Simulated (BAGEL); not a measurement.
# doublet [C2H3F3]+ at 5 levels

Aim: a comparison of 5 runs (UHF/STO-3G, ROHF/6-31G*, UHF/6-31G*, ROHF/def2-SVP, UHF/def2-SVP) of doublet [C2H3F3]+. 

The results are computed with BAGEL 1.2.2.

3 further runs of the same task are left out: 3 that didn't finish.

## (1) The molecule

[C2H3F3]+: 8 atoms, total charge +1, spin state doublet. SMILES of the parent species: `FCC(F)F`. The coordinates come from a PBE0-D4/def2-TZVP relaxation. This is one conformer, not always the lowest. That shape belongs to the parent species and isn't relaxed for this state.

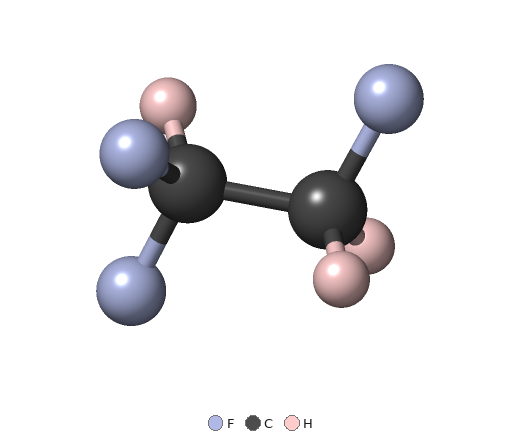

The structure, seen from a chosen angle (fluorine light blue, carbon dark grey, hydrogen pink).

## (2) The energy at UHF/STO-3G (density fitting with qzvpp-jkfit) (run 1)

The input, input.json:

```json
{ "bagel": [

{
  "title": "molecule",
  "basis": "sto-3g",
  "df_basis": "qzvpp-jkfit",
  "angstrom": true,
  "geometry": [
    { "atom": "F", "xyz": [   -1.142800,   -0.681000,    1.163100 ] },
    { "atom": "C", "xyz": [   -0.188200,    0.195100,    0.711800 ] },
    { "atom": "C", "xyz": [    0.172900,   -0.152400,   -0.711300 ] },
    { "atom": "F", "xyz": [    0.824200,   -1.335800,   -0.756500 ] },
    { "atom": "F", "xyz": [    1.011700,    0.803600,   -1.182200 ] },
    { "atom": "H", "xyz": [    0.701700,    0.118900,    1.342500 ] },
    { "atom": "H", "xyz": [   -0.588500,    1.211500,    0.747300 ] },
    { "atom": "H", "xyz": [   -0.698800,   -0.217000,   -1.370500 ] }
  ]
},
{ "title": "uhf", "charge": 1, "nopen": 1 },
{ "title": "print", "file": "orbitals.molden", "orbitals": true }

]}
```

The run is started by

```
BAGEL_NUM_THREADS=1 BAGEL input.json > input.out
```

The log of the run:

```text
* using 1 threads per process

  ===============================================================
  ===============================================================

  *** Geometry ***

  { "atom" : "F", "xyz" : [     -2.159579,     -1.286903,      2.197940 ] },
  { "atom" : "C", "xyz" : [     -0.355646,      0.368686,      1.345107 ] },
  { "atom" : "C", "xyz" : [      0.326734,     -0.287994,     -1.344162 ] },
[... 4 lines of this table left out ...]
  { "atom" : "H", "xyz" : [     -1.320541,     -0.410071,     -2.589870 ] },

  Number of auxiliary basis functions:      435

  Since a DF basis is specified, we compute 2- and 3-index integrals:
    o Being stored without compression. Storage requirement is 0.003 GB

  Number of basis functions:       28
  Number of electrons      :       42

    * METHOD: MOLECULE                             0.12

  *** Open-shell HF ***

  === Nuclear Repulsion ===
   191.3597855864

      * DIIS with orbital gradients will be used.

  === UHF iteration (sto-3g) ===
      0       -370.00324832          0.06842773           0.03
      1       -370.23417523          0.03191738           0.03
      2       -370.27592291          0.01286159           0.03
[... 59 lines of this table left out ...]
     62       -370.28823244          0.00000001           0.03
    * SCF iteration converged.

    * S^2 (UHF) is 0.7651

    * Permanent dipole moment:
           (    0.366696,    -0.288802,    -0.243164) a.u.

    * METHOD: UHF                                  1.83

    * METHOD: PRINT                                0.00

  ===============================================================
```

Wall time 2.1 s (1 thread of Arm Neoverse V2, shared host).

## (3) A single-point energy at ROHF/6-31G(d) (density fitting with qzvpp-jkfit, spherical functions) (run 2)

The input, calc.json:

```json
{ "bagel": [

{
  "title": "molecule",
  "basis": "6-31gs.json",
  "df_basis": "qzvpp-jkfit",
  "angstrom": "true",
  "geometry": [
    { "atom": "F", "xyz": [      -1.142800,      -0.681000,       1.163100 ] },
    { "atom": "C", "xyz": [      -0.188200,       0.195100,       0.711800 ] },
    { "atom": "C", "xyz": [       0.172900,      -0.152400,      -0.711300 ] },
    { "atom": "F", "xyz": [       0.824200,      -1.335800,      -0.756500 ] },
    { "atom": "F", "xyz": [       1.011700,       0.803600,      -1.182200 ] },
    { "atom": "H", "xyz": [       0.701700,       0.118900,       1.342500 ] },
    { "atom": "H", "xyz": [      -0.588500,       1.211500,       0.747300 ] },
    { "atom": "H", "xyz": [      -0.698800,      -0.217000,      -1.370500 ] }
  ]
},

{
  "title": "rohf",
  "charge": 1,
  "nopen": 1
},

{
  "title": "print",
  "file": "orbitals.molden",
  "orbitals": "true"
}

]}
```

The basis set 6-31G* is read from a file made from the Basis Set Exchange's data (not shown).

The run is started by

```
BAGEL_NUM_THREADS=1 BAGEL calc.json > calc.out
```

The log of the run:

```text
* using 1 threads per process

  ===============================================================
  ===============================================================

  *** Geometry ***

  { "atom" : "F", "xyz" : [     -2.159579,     -1.286903,      2.197940 ] },
  { "atom" : "C", "xyz" : [     -0.355646,      0.368686,      1.345107 ] },
  { "atom" : "C", "xyz" : [      0.326734,     -0.287994,     -1.344162 ] },
[... 4 lines of this table left out ...]
  { "atom" : "H", "xyz" : [     -1.320541,     -0.410071,     -2.589870 ] },

  Number of auxiliary basis functions:      435

  Since a DF basis is specified, we compute 2- and 3-index integrals:
    o Being stored without compression. Storage requirement is 0.020 GB

  Number of basis functions:       76
  Number of electrons      :       42

    * METHOD: MOLECULE                             0.16

  *** Open-shell HF ***

  === Nuclear Repulsion ===
   191.3597855864

      * DIIS with orbital gradients will be used.

  === ROHF iteration (6-31gs.json) ===
      0       -374.99363813          0.05570840           0.09
      1       -375.13800649          0.04431997           0.09
      2       -375.21303106          0.03207913           0.09
[... 25 lines of this table left out ...]
     28       -375.30468777          0.00000001           0.09
    * SCF iteration converged.

    * S^2 (ROHF) is 0.7500

    * Permanent dipole moment:
           (    0.478704,    -0.917376,    -0.234901) a.u.

    * METHOD: ROHF                                 2.76

    * METHOD: PRINT                                0.01

  ===============================================================
```

It took 3.3 s on 1 thread of Arm Neoverse V2, shared host.

Runs 3 to 4 aren't shown in full; the table further down has their settings and results.

## (4) A single-point energy at UHF/def2-SVP (density fitting with qzvpp-jkfit) (run 5)

The input, hf.json:

```json
{ "bagel": [

{
  "title": "molecule",
  "basis": "svp",
  "df_basis": "qzvpp-jkfit",
  "angstrom": true,
  "geometry": [
    { "atom": "F", "xyz": [   -1.142800,   -0.681000,    1.163100 ] },
    { "atom": "C", "xyz": [   -0.188200,    0.195100,    0.711800 ] },
    { "atom": "C", "xyz": [    0.172900,   -0.152400,   -0.711300 ] },
    { "atom": "F", "xyz": [    0.824200,   -1.335800,   -0.756500 ] },
    { "atom": "F", "xyz": [    1.011700,    0.803600,   -1.182200 ] },
    { "atom": "H", "xyz": [    0.701700,    0.118900,    1.342500 ] },
    { "atom": "H", "xyz": [   -0.588500,    1.211500,    0.747300 ] },
    { "atom": "H", "xyz": [   -0.698800,   -0.217000,   -1.370500 ] }
  ]
},
{ "title": "uhf", "charge": 1, "nopen": 1 },
{ "title": "print", "file": "orbitals.molden", "orbitals": true }

]}
```

The run is started by

```
BAGEL_NUM_THREADS=1 BAGEL hf.json > hf.out
```

The log of the run:

```text
* using 1 threads per process

  ===============================================================
  ===============================================================

  *** Geometry ***

  { "atom" : "F", "xyz" : [     -2.159579,     -1.286903,      2.197940 ] },
  { "atom" : "C", "xyz" : [     -0.355646,      0.368686,      1.345107 ] },
  { "atom" : "C", "xyz" : [      0.326734,     -0.287994,     -1.344162 ] },
[... 4 lines of this table left out ...]
  { "atom" : "H", "xyz" : [     -1.320541,     -0.410071,     -2.589870 ] },

  Number of auxiliary basis functions:      435

  Since a DF basis is specified, we compute 2- and 3-index integrals:
    o Being stored without compression. Storage requirement is 0.025 GB

  Number of basis functions:       85
  Number of electrons      :       42

    * METHOD: MOLECULE                             0.16

  *** Open-shell HF ***

  === Nuclear Repulsion ===
   191.3597855864

      * DIIS with orbital gradients will be used.

  === UHF iteration (svp) ===
      0       -374.72801000          0.04543816           0.10
      1       -374.87242921          0.03474536           0.10
      2       -374.93852778          0.02462461           0.10
[... 31 lines of this table left out ...]
     34       -375.01032609          0.00000001           0.10
    * SCF iteration converged.

    * S^2 (UHF) is 0.7638

    * Permanent dipole moment:
           (    0.510182,    -0.947725,    -0.246123) a.u.

    * METHOD: UHF                                  3.64

    * METHOD: PRINT                                0.01

  ===============================================================
```

Run time: 4.2 s. Hardware: 1 thread of Arm Neoverse V2, shared host.

## (5) The series

| run | level | energy (Eh) | ⟨S²⟩ | wall time |
| --- | --- | --- | --- | --- |
| 1 | UHF/STO-3G (density fitting with qzvpp-jkfit) | -370.288232 | 0.765 | 2.1 s |
| 2 | ROHF/6-31G* (density fitting with qzvpp-jkfit, spherical functions) | -375.304688 | 0.750 | 3.3 s |
| 3 | UHF/6-31G* (density fitting with qzvpp-jkfit, spherical functions) | -375.310365 | 0.763 | 3.9 s |
| 4 | ROHF/def2-SVP (density fitting with qzvpp-jkfit) | -375.004518 | 0.750 | 3.9 s |
| 5 | UHF/def2-SVP (density fitting with qzvpp-jkfit) | -375.010326 | 0.764 | 4.2 s |

## (6) Results

| quantity | value |
| --- | --- |
| run 5: total energy | -375.01033 Eh |
| run 5: ⟨S²⟩ | 0.764 |

In words: In run 1 the basis is minimal, so the values are rough. All runs together took 17 s, the longest 4.2 s.
